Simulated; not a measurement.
# Vibrational modes of TiS₂

A single layer of TiS₂ with a hexagonal cell, 2.8 Å from its lowest to its highest nuclei. Drawn are two of the zone-centre modes. The arrows give direction and relative size of each atom's displacement. Modes computed with LDA by linear response (a plane-wave cutoff of 420 eV and 15 × 15 × 1 k-points).

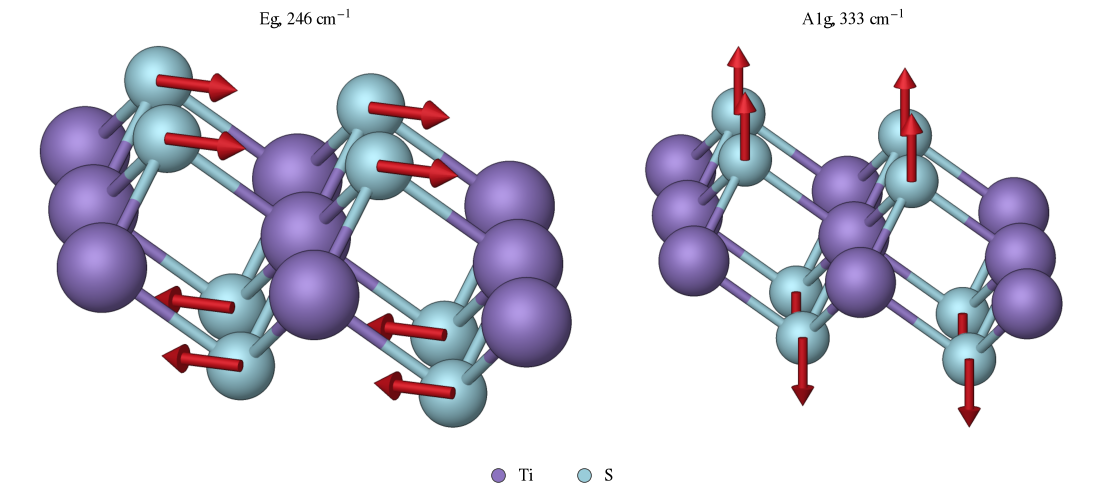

The Eg mode at 246 cm⁻¹ is twofold, so the motion can also point elsewhere; in it the Ti atom stays at rest and the S atoms move. The A1g mode at 333 cm⁻¹: only S atoms move.

Run time: 67 s on 4 threads of Arm Neoverse V1, shared host (DFPT phonons, LDA, TiS2, 3 atoms, k-mesh 15×15×1, cutoff 420 eV).
